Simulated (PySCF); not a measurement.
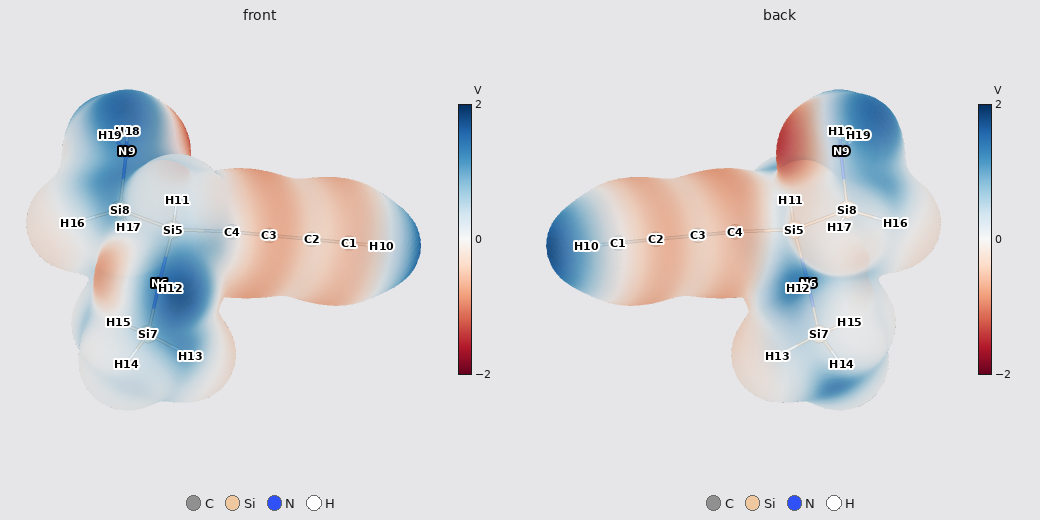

Figure. C4H10N2Si3. The electrostatic potential painted on the density surface at 0.002 e/bohr³, seen from the front and from behind; the colour scale runs from red (negative) to blue (positive).

Geometry: GFN2-xTB.

These are results of PBE0/pcSseg-1, SCF density, gas phase, non-relativistic (PySCF 2.14.0), not measurements.

```xyz
19

C     3.7743    3.2874    0.0383
C     2.8435    2.5510    0.2497
C     1.8009    1.7118    0.4815
C     0.8695    0.9655    0.7078
Si   -0.5336   -0.2322    0.9072
N     0.1083   -1.8562    0.9179
Si    0.7868   -2.7641   -0.3864
Si   -2.0806   -0.0290   -0.7817
N    -2.9818    1.3867   -0.3750
H     4.5825    3.9298   -0.1443
H    -0.9931   -0.0385    2.3003
H     0.4196   -2.1650    1.8251
H     2.1492   -2.3333   -0.7237
H     0.8049   -4.1583    0.0615
H    -0.1000   -2.5568   -1.5301
H    -2.9263   -1.2295   -0.9634
H    -1.5442    0.2887   -2.1116
H    -3.3430    1.5016    0.5578
H    -3.6466    1.7496   -1.0384
```

**Where is the surface potential most negative and most positive?**

The most negative region (about −1.4 V) lies over N9, the most positive (about +1.7 V) over H10 and H12. N9 is a likely acceptor of a hydrogen bond.

The PBE0/pcSseg-1 NMR shielding run behind this (19 atoms in its input) took 1.9 min on one thread of Arm Neoverse N1, with a peak memory of 1.1 GiB. The host was shared with other jobs.
